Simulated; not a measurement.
```sh
dft run in.yaml --threads 2 --pin off --events-out ev --progress --plain --max-ram 4352MiB
```

```yaml
crystal:
  periodic: [false, false, false]
  atoms:
    - {symbol: C, position_ang: [-0.711957, 0.009733, -0.563436]}
    - {symbol: Al, position_ang: [0.847602, 0.830943, 0.506457]}
    - {symbol: F, position_ang: [-1.807531, -0.647308, 0.082143]}
    - {symbol: H, position_ang: [-1.167126, 0.795907, -1.191345]}
    - {symbol: H, position_ang: [-0.307365, -0.725861, -1.280730]}
    - {symbol: H, position_ang: [0.296883, 0.439727, 2.046704]}
basis:
  gaussian: {orbitals: "def2-TZVPPD.json"}
total_charge: -1
hamiltonian: {xc: {name: B3LYP}, dispersion: d4}
```

Describe the molecule in this file.

Formula CH₃AlF⁻. This geometry has Cs symmetry. Coordination: 1 C tetrahedral; 1 Al bent.

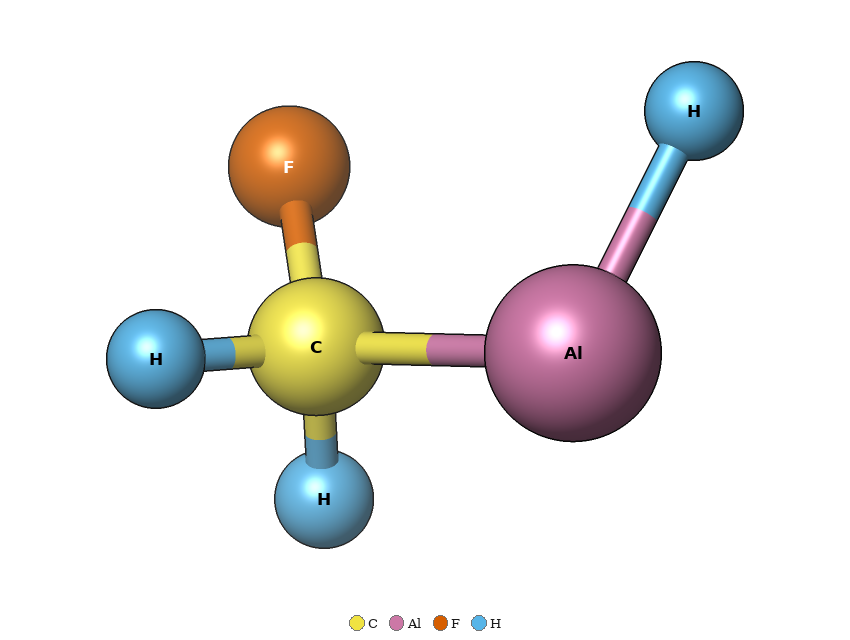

Run time: the B3LYP-D4/def2-TZVPPD run behind this (6 atoms in its input) took 1.6 s (wall time) on 2 threads of Arm Neoverse V2. The host was shared, and the program was a development build.
